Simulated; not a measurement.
HfHS₂: single-point calculation (part 1 of 2)

The run: single-point calculation of HfHS₂ (slab, 4 atoms in the cell). Method and program: DFT PBE+D3(BJ), scalar-relativistic, plane waves, PAW, PAW set soft_1, spin-polarised.

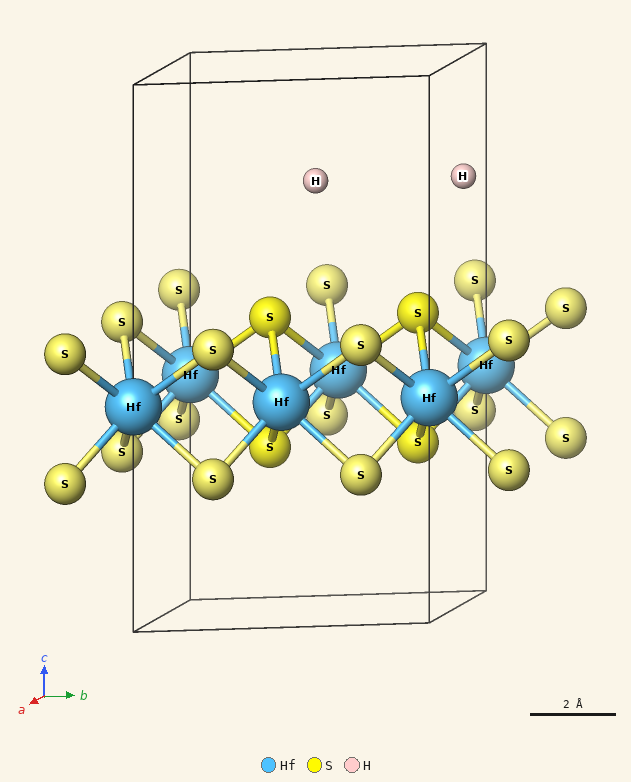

**Figure 1.** The structure (ball-and-stick view of the 1 × 2 repeat of the cell, with the vacuum cut short, seen slightly off an axis; neighbours outside the cell are drawn fainter). An atom can appear more than once, as a periodic image.

## Input
```yaml
crystal:
  lattice:
    - [3.5128937073, 0.0, 0.0]
    - [-1.7564468537, 3.0422551913, 0.0]
    - [0.0, 0.0, 20.1400032732]
  atoms:
    - { symbol: Hf, position: [0.0, 0.0, 0.276564088] }
    - { symbol: S, position: [0.3333333333, 0.6666666667, 0.3545184763] }
    - { symbol: S, position: [0.3333333333, 0.6666666667, 0.1986096996] }
    - { symbol: H, position: [1.1111111111, -0.1111111111, 0.5089375177], spin: 1.0 }
basis:
  ecutwfc: 420
kpoints:
  mp_grid: { grid: [9, 9, 1] }
hamiltonian:
  xc: pbe
  pseudopotentials: { kind: paw, paw: { folder: soft_1 } }
  dispersion: d3bj
scf:
  occupations: { method: gaussian, width: 0.05 }
output:
  forces: true
  eigenvalues: true
  populations: true
  write_density: true
  write_potential: true
  elf: true
  volumetric_format: npy
magnetization:
  spin_polarized: true
efield:
  axis: 3
  dipole_correction: true
  ramp_width: 0.04
```

Command:
```bash
dft run input.yaml --threads 1 --pin off --max-ram 3072MiB --backend cpu --events-out ev --progress --plain --runs-dir out
```

## The program's output
```
Engine: dft, aarch64-unknown-linux-gnu
Pseudopotentials: kind: paw
Pseudopotential: Hf, paw, valence charge 26, recommended cutoff 420 eV (normal), [file]
Pseudopotential: S, paw, valence charge 6, recommended cutoff 420 eV (normal), [file]
Pseudopotential: H, paw, valence charge 1, recommended cutoff 420 eV (normal), [file]
Functional definition: PBE
  parameter kappa = 0.804
  parameter beta = 0.06672455060314922
  exchange = pbe_x(kappa = kappa, mu = beta*pi^2/3)
  correlation = pbe_c(beta = beta)
Crystal: 4 atoms, lattice volume = 215.239 Å³
Basis set: ecut = 420 eV, 4165 PW (Γ), exchange–correlation on 48×48×270 points (8 copies of the dense FFT grid, shifted against one another)
Bands: 24, of which v1, the nominal top of the filled ones, is band 20 counted from 1 (19 counted from 0)
Symmetry: 2 space group operations
k-points: 25 of 81 (time reversal used)
Non-local potential: Hf, projectors of the file, l = 0: 3, l = 1: 2, l = 2: 2, l = 3: 3
Non-local potential: S, projectors of the file, l = 0: 2, l = 1: 2, l = 2: 1
Non-local potential: H, projectors of the file, l = 0: 2, l = 1: 1
PAW form: soft (Blöchl's): semilocal exchange-correlation on the pseudo side does not see the compensation charge
PAW one-centre angular grid: Hf, 590 points (default); XC on 64 Gauss nodes
PAW one-centre angular grid: S, 110 points (default); XC on 64 Gauss nodes
PAW one-centre angular grid: H, 110 points (default); XC on 64 Gauss nodes
Starting moments: Σ|m| = 1 μB on 1 of 4 sites
Initial wavefunctions: pseudopotential atomic-orbital guess
Functional: x = pbe(κ = 0.804, μ = 0.2195149727645171), c = pbe(β = 0.06672455060314922)
SCF iter   1: F=—  HF=-17545.646618 eV  |F-HF|=—  |Δ(HF+E_count)|=         —  Δρ=1.55e-2 (↑1.55e-2 ↓1.50e-2)  dr2=3.38e0  dr2_m=9.98e-3  M=1.000 μB ∫|m|=1.003 μB  β_m=1.00  ethr=3.10e-3  p=0.000 e·Å  D=2.67e-6 V/Å  ΔV_dip=-0.00 eV  dr2_dipole=1.09e-5  V_vac-E_F(+/−)=6.81/6.81 eV  ⟨swp⟩=9.7  Hψ=6973  notcnv=0
efield: sawtooth ramp at fractional position 0.8338 (placed from the atoms, in the widest stretch of the axis that holds none; the zero of the levels goes with the place), width 0.0400; the density the first Hamiltonian is built on has a dipole p = 0.000 e·Å; the dipole correction subtracts the counter field D = 2.67e-6 V/Å, which shifts the + side's vacuum level by -0.00 eV against the − side's; the planar-averaged density in the ramp window peaks in size at 2.3e-6 e/Å³
preconditioner: auto → none  [insulator: Δε(μ)=1.363 eV  Ē_g=11.289 eV  σ=0.050 eV  W_gap=1.00  n_scr=12 (ndim 8)  ℏωp=14.1 eV  f_vac=0.593  D(μ)=0.00/eV (n_scr^D=0)  ε∞_Penn≈2.6]
SCF iter   2: F=—  HF=-17544.866267 eV  |F-HF|=—  |Δ(HF+E_count)|=   7.80e-1  Δρ=7.44e-3 (↑7.44e-3 ↓7.12e-3)  dr2=6.07e-1  dr2_m=2.43e-3  M=1.000 μB ∫|m|=1.004 μB  β_m=1.00  ethr=3.10e-3  p=-0.002 e·Å  D=-1.28e-3 V/Å  ΔV_dip=0.03 eV  dr2_dipole=1.38e-4  V_vac-E_F(+/−)=7.01/6.99 eV  ⟨swp⟩=3.4  Hψ=2613  notcnv=0  defer=25  κ⁻¹=1.0e0(r=1)
SCF iter   3: F=—  HF=-17544.761967 eV  |F-HF|=—  |Δ(HF+E_count)|=   1.04e-1  Δρ=4.96e-3 (↑4.96e-3 ↓4.69e-3)  dr2=1.66e-1  dr2_m=1.21e-3  M=1.000 μB ∫|m|=1.005 μB  β_m=1.00  ethr=1.56e-3  p=0.004 e·Å  D=3.05e-3 V/Å  ΔV_dip=-0.06 eV  dr2_dipole=4.27e-4  V_vac-E_F(+/−)=6.42/6.48 eV  ⟨swp⟩=2.9  Hψ=1840  notcnv=0  defer=25  κ⁻¹=9.8e-2(r=2)
SCF iter   4: F=—  HF=-17544.746602 eV  |F-HF|=—  |Δ(HF+E_count)|=   1.54e-2  Δρ=2.72e-3 (↑2.72e-3 ↓2.60e-3)  dr2=3.96e-2  dr2_m=2.76e-4  M=1.000 μB ∫|m|=1.005 μB  β_m=1.00  ethr=4.26e-4  p=-0.007 e·Å  D=-6.21e-3 V/Å  ΔV_dip=0.12 eV  dr2_dipole=2.43e-3  V_vac-E_F(+/−)=6.41/6.28 eV  ⟨swp⟩=3.4  Hψ=2083  notcnv=0  defer=27  κ⁻¹=9.4e-3(r=3)
SCF iter   5: F=—  HF=-17544.751504 eV  |F-HF|=—  |Δ(HF+E_count)|=   4.90e-3  Δρ=1.85e-3 (↑1.85e-3 ↓1.79e-3)  dr2=5.14e-2  dr2_m=1.05e-4  M=1.000 μB ∫|m|=1.006 μB  β_m=1.00  ethr=1.02e-4  p=0.015 e·Å  D=1.28e-2 V/Å  ΔV_dip=-0.26 eV  dr2_dipole=1.12e-2  V_vac-E_F(+/−)=6.21/6.47 eV  ⟨swp⟩=2.9  Hψ=1715  notcnv=0  defer=25  κ⁻¹=3.8e-3(r=4)
SCF iter   6: F=—  HF=-17544.747994 eV  |F-HF|=—  |Δ(HF+E_count)|=   3.51e-3  Δρ=2.59e-4 (↑2.58e-4 ↓2.59e-4)  dr2=4.69e-4  dr2_m=1.21e-6  M=1.000 μB ∫|m|=1.005 μB  β_m=1.20  ethr=1.02e-4  p=-0.001 e·Å  D=-1.09e-3 V/Å  ΔV_dip=0.02 eV  dr2_dipole=3.82e-6  V_vac-E_F(+/−)=6.35/6.33 eV  ⟨swp⟩=2.9  Hψ=1707  notcnv=0  defer=26
Mixer restart at iter 6: flushing history
spin-set hold released at iteration 6 (site moments contracting): the magnetisation degrees of freedom join the quasi-Newton model from the next iteration; the mixer history was flushed
SCF iter   7: F=—  HF=-17544.748352 eV  |F-HF|=—  |Δ(HF+E_count)|=   3.58e-4  Δρ=1.84e-4 (↑1.82e-4 ↓1.84e-4)  dr2=2.18e-4  dr2_m=3.25e-8  M=1.000 μB ∫|m|=1.005 μB  β_m=1.20  ethr=1.20e-6  p=-0.000 e·Å  D=-3.30e-4 V/Å  ΔV_dip=0.01 eV  dr2_dipole=4.12e-6  V_vac-E_F(+/−)=6.34/6.34 eV  ⟨swp⟩=2.3  Hψ=2342  notcnv=0  defer=25  κ⁻¹=1.0e0(r=1)
density mixer auto → broyden: gapped, with few screened modes (density of states about μ 0.36 of a free-electron gas's, 12 screened modes)
SCF iter   8: F=—  HF=-17544.748559 eV  |F-HF|=—  |Δ(HF+E_count)|=   2.07e-4  Δρ=1.39e-4 (↑1.39e-4 ↓1.39e-4)  dr2=1.23e-4  dr2_m=1.18e-8  M=1.000 μB ∫|m|=1.005 μB  β_m=1.20  ethr=5.59e-7  p=-0.001 e·Å  D=-9.30e-4 V/Å  ΔV_dip=0.02 eV  dr2_dipole=1.16e-5  V_vac-E_F(+/−)=6.34/6.32 eV  ⟨swp⟩=2.0  Hψ=1366  notcnv=0  defer=25  κ⁻¹=1.5e-1(r=2)
SCF iter   9: F=—  HF=-17544.748801 eV  |F-HF|=—  |Δ(HF+E_count)|=   2.43e-4  Δρ=9.70e-5 (↑9.70e-5 ↓9.66e-5)  dr2=1.03e-4  dr2_m=9.60e-9  M=1.000 μB ∫|m|=1.005 μB  β_m=1.20  ethr=3.14e-7  p=0.000 e·Å  D=8.58e-5 V/Å  ΔV_dip=-0.00 eV  dr2_dipole=1.72e-5  V_vac-E_F(+/−)=6.33/6.33 eV  ⟨swp⟩=2.0  Hψ=1377  notcnv=0  defer=25  κ⁻¹=5.0e-2(r=3)
SCF iter  10: F=—  HF=-17544.749209 eV  |F-HF|=—  |Δ(HF+E_count)|=   4.07e-4  Δρ=2.44e-5 (↑2.40e-5 ↓2.44e-5)  dr2=2.92e-6  dr2_m=3.67e-9  M=1.000 μB ∫|m|=1.005 μB  β_m=1.20  ethr=2.63e-7  p=-0.000 e·Å  D=-3.43e-4 V/Å  ΔV_dip=0.01 eV  dr2_dipole=2.07e-9  V_vac-E_F(+/−)=6.33/6.32 eV  ⟨swp⟩=2.0  Hψ=1421  notcnv=0  defer=25  κ⁻¹=5.5e-3(r=4)
SCF iter  11: F=—  HF=-17544.749340 eV  |F-HF|=—  |Δ(HF+E_count)|=   1.31e-4  Δρ=1.13e-5 (↑1.13e-5 ↓1.11e-5)  dr2=6.51e-7  dr2_m=1.73e-9  M=1.000 μB ∫|m|=1.005 μB  β_m=1.20  ethr=7.48e-9  p=-0.000 e·Å  D=-3.73e-4 V/Å  ΔV_dip=0.01 eV  dr2_dipole=1.27e-10  V_vac-E_F(+/−)=6.33/6.32 eV  ⟨swp⟩=2.3  Hψ=2035  notcnv=0  defer=25  κ⁻¹=3.7e-4(r=5)
iter 12 met the thresholds in force, and the SCF goes on: an eigenvalue changes by 1.49 meV, over its tolerance of 0.50 meV (output.eigenvalues, Limitations)
SCF iter  12: F=-17544.749352 eV  HF=-17544.749352 eV  |F-HF|=5.65e-7  |Δ(HF+E_count)|=   1.17e-5  Δρ=3.93e-6 (↑3.71e-6 ↓3.93e-6)  dr2=8.52e-8  dr2_m=6.56e-10  M=1.000 μB ∫|m|=1.005 μB  β_m=1.20  ethr=2.56e-10  p=-0.000 e·Å  D=-3.89e-4 V/Å  ΔV_dip=0.01 eV  dr2_dipole=4.15e-9  V_vac-E_F(+/−)=6.33/6.33 eV  ⟨swp⟩=13.4  Hψ=10671  notcnv=0  κ⁻¹=1.6e-4(r=6)
iter 13 met the thresholds in force, and the SCF goes on: an eigenvalue changes by 0.13 meV, over its tolerance of 0.06 meV (output.eigenvalues, Limitations)
SCF iter  13: F=-17544.749352 eV  HF=-17544.749352 eV  |F-HF|=1.54e-7  |Δ(HF+E_count)|=   4.51e-7  Δρ=8.86e-7 (↑8.86e-7 ↓8.85e-7)  dr2=4.71e-9  dr2_m=6.90e-11  M=1.000 μB ∫|m|=1.005 μB  β_m=1.00  ethr=2.19e-10  p=-0.000 e·Å  D=-4.13e-4 V/Å  ΔV_dip=0.01 eV  dr2_dipole=1.60e-10  V_vac-E_F(+/−)=6.33/6.33 eV  ⟨swp⟩=8.7  Hψ=8962  notcnv=0
Mixer restart at iter 13: flushing history
SCF iter  14: F=-17544.749352 eV  HF=-17544.749352 eV  |F-HF|=6.02e-8  |Δ(HF+E_count)|=   1.68e-7  Δρ=7.91e-7 (↑7.91e-7 ↓7.80e-7)  dr2=4.92e-8  dr2_m=1.92e-12  M=1.000 μB ∫|m|=1.005 μB  ethr=1.21e-11  p=-0.000 e·Å  D=-3.97e-4 V/Å  ΔV_dip=0.01 eV  dr2_dipole=1.35e-8  V_vac-E_F(+/−)=6.33/6.33 eV  ⟨swp⟩=7.1  Hψ=8330  notcnv=0
SCF 1 converged in 14 iterations: F = -17544.749352 eV  dr2 = 4.92e-8
  greatest PAW one-centre occupation: 0.999 electrons in one spin orbital (limit 2), on the Hf atom at site 0 (counted from 0), in its partial waves of l = 0
```

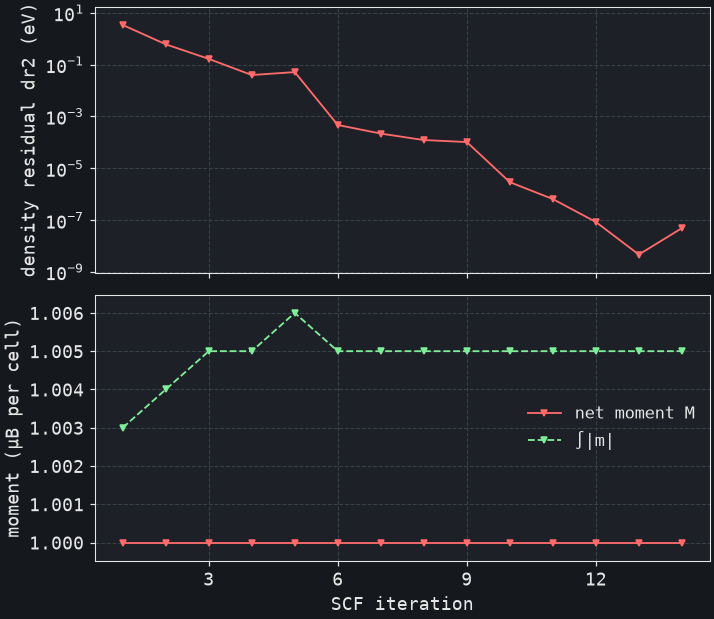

**Figure 2.** Convergence of the self-consistent field: density residual dr2 and magnetic moment against the SCF iteration. The residual comes down, with one marked jump up, by a factor of about 10, at step 14. The net moment stays at 1.0 μB per cell.

The PBE+D3(BJ) single point behind this (4 atoms in its input) needed 54 s of wall time on one thread of Arm Neoverse V1, with a peak memory of 0.5 GiB. The host was shared with other jobs. The program was a development build.
